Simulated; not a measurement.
## 1T-SnS2 under 1T-HfS2, AA': dipole of the cell against applied field, fitted and tested on a withheld row

System: 1T-SnS2 under 1T-HfS2, AA', 4 S, 1 Sn and 1 Hf in the cell. Cell as run: a = 3.640, b = 3.640, c = 26.842 Å, angles 90.0, 90.0, 120.0°, 6 atoms. From the study “Stack of 1T-SnS2 under 1T-HfS2, upper layer turned by 180° in a perpendicular field”.

Method: plane-wave DFT, PBE-D3(BJ), built-in PAW; response to a field along the normal, atoms held. The program's warnings: xc potential rough in thin density. Semilocal functionals give gaps that are too small, and excitons are not included. Spin-orbit coupling is left out, which matters for the bands of elements this heavy.

The table, with one value held back:

| applied field (V/Å) | dipole of the cell (e·Å) |
| --- | --- |
| -0.4 | -0.2397 |
| -0.3 | -0.1788 |
| -0.2 | -0.1179 |
| -0.1 | -0.0572 |
| -0.05 | -0.0268 |
| 0 | 0.0036 |
| 0.05 | 0.0340 |
| 0.1 | 0.0644 |
| 0.2 | ? |
| 0.3 | 0.1860 |
| 0.4 | 0.2469 |

Choose a law, fit it, and give the withheld dipole of the cell (applied field = 0.2 V/Å).

**Law.** In a weak field the induced dipole is proportional to the field, so the points should lie on a straight line whose intercept is the permanent dipole. In symbols, p = c0 + c1 F, with dipole of the cell in e·Å.

**Fit.** Least squares on 10 rows: the means are -0.02 for F and -0.00855 for the value; the sums about the means are Sxx = 0.561 and Sxy = 0.34115. So c1 = Sxy/Sxx = 0.608111 and c0 = -0.00855 − c1 × (-0.02) = 0.0036122.

| applied field (V/Å) | computed | fit | computed − fit |
| --- | --- | --- | --- |
| -0.4 | -0.2397 | -0.23963 | -0.00007 |
| -0.3 | -0.1788 | -0.17882 | 0.00002 |
| -0.2 | -0.1179 | -0.11801 | 0.00011 |
| -0.1 | -0.0572 | -0.05720 | 0.00000 |
| -0.05 | -0.0268 | -0.02679 | -0.00001 |
| 0 | 0.0036 | 0.00361 | -0.00001 |
| 0.05 | 0.0340 | 0.03402 | -0.00002 |
| 0.1 | 0.0644 | 0.06442 | -0.00002 |
| 0.3 | 0.1860 | 0.18605 | -0.00005 |
| 0.4 | 0.2469 | 0.24686 | 0.00004 |

The slope, 0.608 e Å²/V, is the response of the cell; times 14.40 eV Å it is a polarisability volume α of 8.76 Å³. Over the cell's area of 11.47 Å², 4πα/A = 9.59 Å, which in a slab model is d (1 − 1/ε).

**Prediction.** At applied field = 0.2 V/Å the law predicts 0.12523 e·Å. The computed value is 0.1251 e·Å, 0.00013 below the prediction (0.1 % of it). The row lies between fitted rows, so this is an interpolation. The miss is 2.9 times the rms residual of the fit, 0.00005.

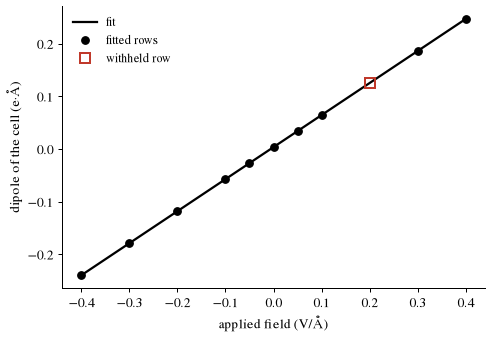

The rows, the fitted law and the withheld row.

Measured cost of this study's runs, whether or not they are used above (PBE-D3(BJ), HfSnS4, 6 atoms, k-mesh 18×18×1, cutoff 420 eV), all on 4 threads of Intel Xeon at 2.50GHz (Skylake/Cascade Lake), shared host:

| run | runs | wall time |
| --- | --- | --- |
| SCF, bands and DOS | 1 | 41 s |
| SCF and bands | 10 | 42 to 50 s each |

[Hosts, paths, dates, database ids (printed as entryN), source tags and the programs' standing remarks are cut or masked in the printed files.]

[Maps of the electrostatic potential energy from the program leave out the sawtooth potential of an applied field or a dipole correction, so their vacuum need not be flat; planar profiles and work functions include it.]
